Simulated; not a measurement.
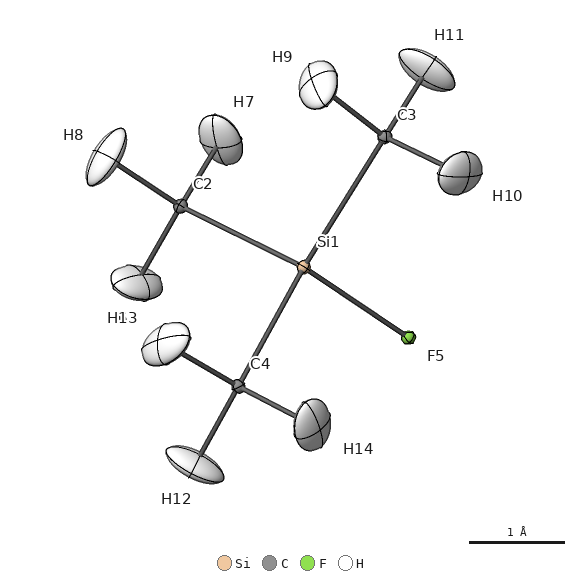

Displacement ellipsoids at the 50 % level, from the internal vibrations of the free molecule (harmonic, no overall translation or rotation; no half-axis is drawn under 0.075 Å). Vibrations computed with RKS PBE0-D4/def2-TZVP. Temperature: 0 K (zero-point motion alone).

List U_eq and the three principal root-mean-square amplitudes for each kind of atom.

```csv
atom,U_eq (Å²),rms amplitudes (Å)
Si1,0.00084,"0.029, 0.029, 0.029"
"C2, C3, C4",0.0021,"0.043, 0.045, 0.048"
F5,0.0016,"0.035, 0.042, 0.042"
"H6, H7, H10, H11…",0.0261,"0.084, 0.152, 0.220"
"H8, H9, H13",0.0269,"0.082, 0.152, 0.225"
```

Time and hardware: the PBE0-D4/def2-TZVP vibrational analysis behind this took 1.9 min of wall time on one NVIDIA H100 GPU, with 4 threads of AMD EPYC 7R13. Shared host and GPU; development build.
